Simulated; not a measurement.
System: CH₇AlOSi (SMILES C[SiH2][AlH][OH]).

The calculation's input:

```
crystal:
  periodic: [false, false, false]
  atoms:
    - {symbol: C, position_ang: [-0.165478, 1.641829, -0.750714]}
    - {symbol: Si, position_ang: [0.441766, -0.121275, -0.999182]}
    - {symbol: Al, position_ang: [0.098344, -1.559020, 0.953622]}
    - {symbol: O, position_ang: [-0.719492, -0.828905, 2.255838]}
    - {symbol: H, position_ang: [0.360117, 2.115959, 0.080686]}
    - {symbol: H, position_ang: [-1.232079, 1.651432, -0.517332]}
    - {symbol: H, position_ang: [-0.002787, 2.241877, -1.648621]}
    - {symbol: H, position_ang: [-0.249325, -0.727320, -2.178920]}
    - {symbol: H, position_ang: [1.894262, -0.107267, -1.354002]}
    - {symbol: H, position_ang: [0.556618, -3.076442, 1.107864]}
    - {symbol: H, position_ang: [-0.916645, -1.287767, 3.071362]}
basis:
  gaussian: {orbitals: def2-TZVPP}
hamiltonian: {xc: pbe0, dispersion: d4}
output: {orbitals: {seedname: orbitals}}
```

Launched as:

```sh
dft run in.yaml --threads 2 --pin off --events-out ev --progress --plain --max-ram 4352MiB
```

Geometry: PBE0-D4/def2-TZVP.

All numbers below come from RKS PBE0-D4/def2-TZVPP.

### What will maps of the electron density and electron localisation function show?

Al–O (1.70 Å): ρ at the midpoint is about 0.89 e/Å³; the ELF peaks at about 0.85 in the valence shell of O, 0.6 Å from its nucleus, and is about 0.45 at the midpoint.
C–Si (1.88 Å): ρ at the midpoint is about 0.94 e/Å³; the ELF peaks at about 0.95 between the atoms; a covalent bond.
Al–Si (2.45 Å): the density is about 0.51 e/Å³ at the midpoint; the ELF peaks at about 1 between the atoms: a shared electron pair.
O–H (0.96 Å): ρ at the midpoint is about 3.8 e/Å³; the ELF climbs to about 1 towards the hydrogen, as it does in any bond to H: a covalent bond by its length.

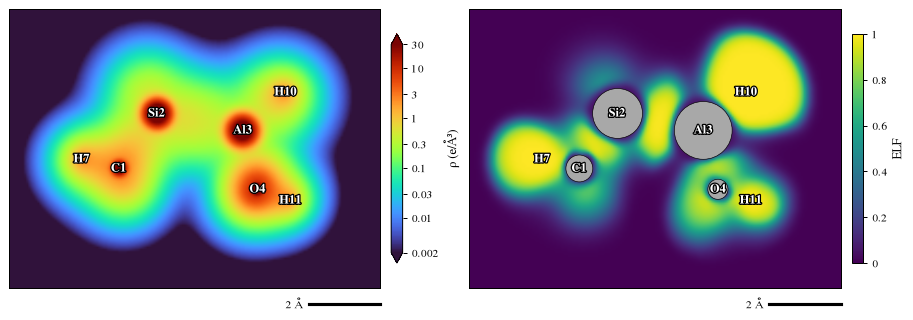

Computed electron density and electron localisation function on the plane of atoms O4, Al3 and H10, in this order. Grey discs cover the atomic cores in the ELF map. 

Cost: the PBE0-D4/def2-TZVPP single point behind this (11 atoms in its input) needed 3.2 s (wall time) on 2 threads of Intel Xeon Platinum 8488C. The host was shared, and the program was a development build.
